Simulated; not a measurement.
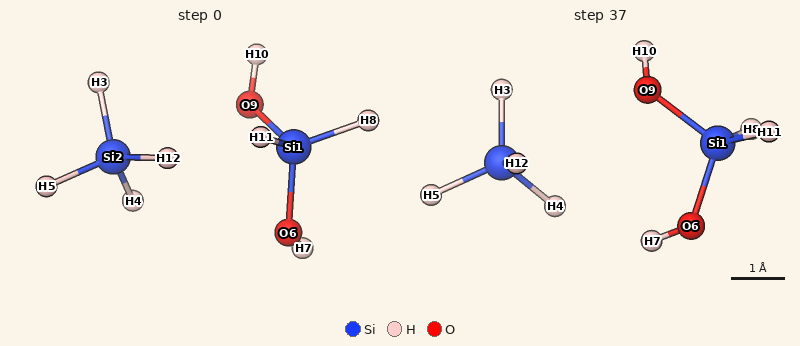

The structure of Si₂H₈O₂ before (left) and after (right) a relaxation, at one scale.

Style: ball-and-stick. Shown at a tilt.

The run was meant to prepare an end point of a later path (reaction) calculation, from a guessed geometry; whether the relaxed structure still is that end point isn't judged here.

Theory: RKS B3LYP-D4/def2-SVP.

The input:
```yaml
crystal:
  periodic: [false, false, false]
  atoms:
    - { symbol: Si, position_ang: [0.13854, 0.235073, -0.527836] }
    - { symbol: Si, position_ang: [0.272633, 0.135215, 2.900613] }
    - { symbol: H, position_ang: [-1.158554, -0.195825, 3.171991] }
    - { symbol: H, position_ang: [1.048042, -1.09382, 2.583873] }
    - { symbol: H, position_ang: [0.845057, 0.733688, 4.148591] }
    - { symbol: O, position_ang: [1.740915, -0.160042, -0.390379] }
    - { symbol: H, position_ang: [1.994374, -1.061138, -0.622369] }
    - { symbol: H, position_ang: [-0.34395, 0.200167, -1.944239] }
    - { symbol: O, position_ang: [-0.7332, -0.899632, 0.337972] }
    - { symbol: H, position_ang: [-1.685418, -0.967968, 0.199542] }
    - { symbol: H, position_ang: [0.010108, 1.5793, 0.045622] }
    - { symbol: H, position_ang: [0.363451, 1.139083, 1.830419] }
basis:
  gaussian: { orbitals: def2-SVP }
hamiltonian:
  xc: b3lyp
  dispersion: d4
relax:
  f_tol: 0.03
  max_steps: 50
```

Run as
```bash
dft run input.yaml --threads 2 --pin off --max-ram 3072MiB --backend cpu --events-out ev --progress --plain --runs-dir out
```

What changed between the two?

Answer. Over 34 accepted moves (37 points after the start) the energy falls by 24.4 kJ/mol. Largest force component: 0.64 eV/Å at the start, 0.02 eV/Å at the end. The line search rejected the trial steps at points 5, 6, 15 of the run, counted from 0. The forces were under the threshold at step 29 (counted from 0), but the run went on from there. The atom that moves furthest after the best rigid fit is H11 (2.08 Å). Largest moves by element: H 2.08 Å, O 1.27 Å, Si 0.47 Å. Some distances before and after: Si1–Si2 3.433 → 4.120 Å, Si1–H11 1.467 → 1.482 Å, Si2–H3 1.494 → 1.488 Å, Si2–H5 1.498 → 1.493 Å. Among other motions, groups turn about Si1–O9 by about 30°.

The B3LYP-D4/def2-SVP relaxation behind this (12 atoms in its input) needed 80 s of wall time on 2 threads of Arm Neoverse V2, with a peak memory of 0.22 GiB. The host was shared, and the program was a development build.
